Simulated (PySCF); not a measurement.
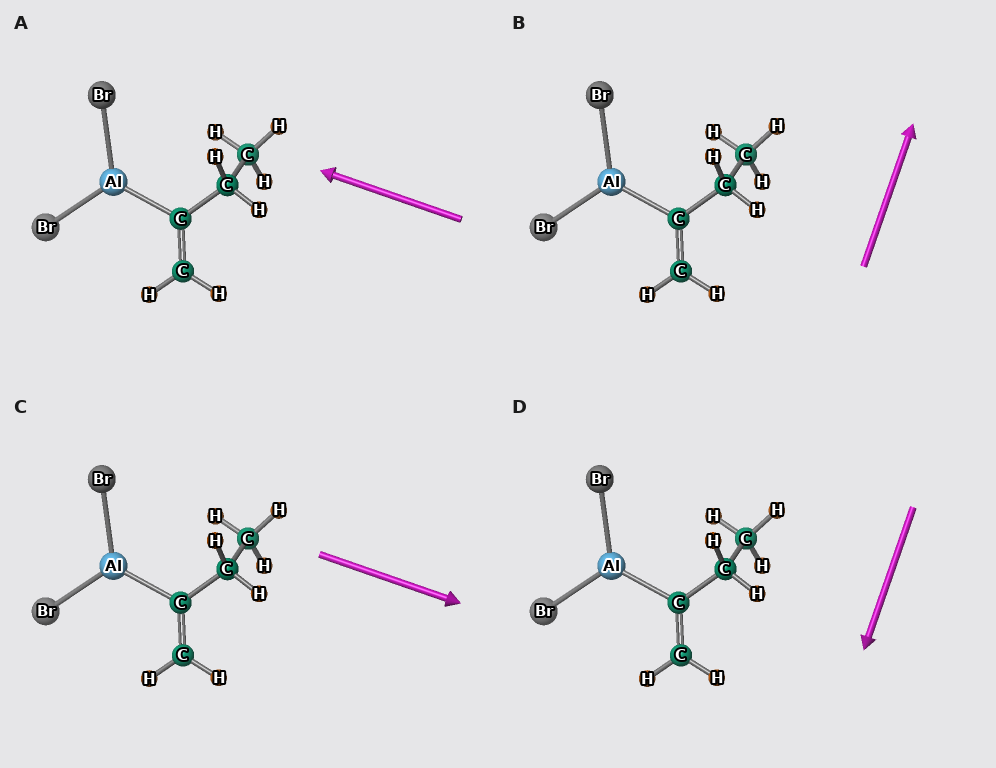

The same molecule four times, each with an arrow. Computed geometry: GFN2-xTB optimisation. No frequency run is at hand to confirm it as a minimum. Method: PBE0/def2-SVPD, gas phase (PySCF 2.14.0).

### Which arrow points along the dipole moment, from the negative to the positive end?

C. The dipole moment is 2.21 D.

The geometry is semi-empirical. Around Al, Br such bond lengths and angles can be off by a tenth of an ångström or more and by several degrees, and values that hang on the shape move with them.

Timing: the TDDFT PBE0/def2-SVPD run behind this (14 atoms in its input) took 1.8 min (wall time) on one thread of Intel Xeon at 2.7 GHz, with a peak memory of 0.94 GiB. The host was shared, so the time is rough.
